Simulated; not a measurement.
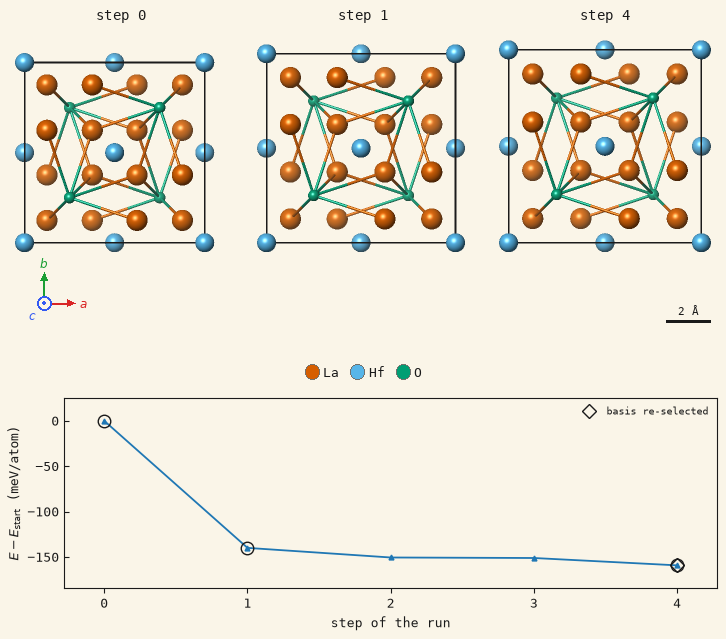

Frames of a relaxation of crystalline La4HfO (a generated structure, set up in F-43m) (coarse preliminary run), marked on the history of the run. Style: ball-and-stick. Shown: the conventional cell (4 times the calculation's cell), along the c axis. Lengths and directions refer to the drawn axes.

These are results of DFT PBE, scalar-relativistic, plane waves, PAW, not measurements.

Input
```yaml
crystal:
  lattice:
    - [0.0, 4.17627059, 4.17627059]
    - [4.17627059, 0.0, 4.17627059]
    - [4.17627059, 4.17627059, 0.0]
  atoms:
    - { symbol: La, position: [0.62403182, 0.12790453, 0.62403182] }
    - { symbol: La, position: [0.62403182, 0.62403182, 0.12790453] }
    - { symbol: La, position: [0.62403182, 0.62403182, 0.62403182] }
    - { symbol: La, position: [0.12790453, 0.62403182, 0.62403182] }
    - { symbol: Hf, position: [0.0, 0.0, 0.0] }
    - { symbol: O, position: [0.25, 0.25, 0.25] }
basis:
  ecutwfc: 420
kpoints:
  mp_grid: { grid: [4, 4, 4] }
hamiltonian:
  xc: pbe
scf:
  occupations: { method: gaussian, width: 0.1 }
  lower_state_search: "off"
output:
  forces: true
  stress: true
  eigenvalues: true
relax:
  adjacent_minimum: "off"
  f_tol: 0.04
  max_steps: 70
  cell: { stress_tol: 0.4 }
```

Run as
```bash
dft run input.yaml --threads 1 --pin off --max-ram 2560MiB --backend cpu --events-out ev --progress --plain --runs-dir out
```

Question: Describe the path.

Answer: The largest moves relative to the cell, 0.020 Å, are those of La1, La2, La3 and La4. La3 goes along [1 −1 1]. Hf and O stay in place. The drawn cell changes as follows: a = b = c 8.353 → 8.940 Å (+7.0 %); the volume changes by +22.6 %. Some distances before and after: La1–O6 3.460 → 3.707 Å, La1–Hf5 3.465 → 3.706 Å, La1–La2 2.930 → 3.169 Å, La1–La2 (another image) 2.976 → 3.152 Å. The space group stays F-43m (No. 216). The energy falls by 159 meV per atom in 3 accepted moves (4 points after the start). The largest force component goes from 0.22 to 0.0094 eV/Å. Pressure: 10.69 GPa at the start and 0.28 GPa at the end. At 1 point the geometry stayed and the basis and grid were re-selected for the new cell (energy shift of 8.1 meV per atom at most each time). The run took 17 s on 1 thread of AMD EPYC 9R45 96-Core Processor (Zen 5) (shared host), peak memory 0.48 GiB. Energy changes below include the shifts from bases selected anew. From step 0 to 1: La atoms move most (0.03 Å), volume +15.4 %, energy −140 meV per atom. From step 1 to 4: volume +6.3 %, energy −19.2 meV per atom.
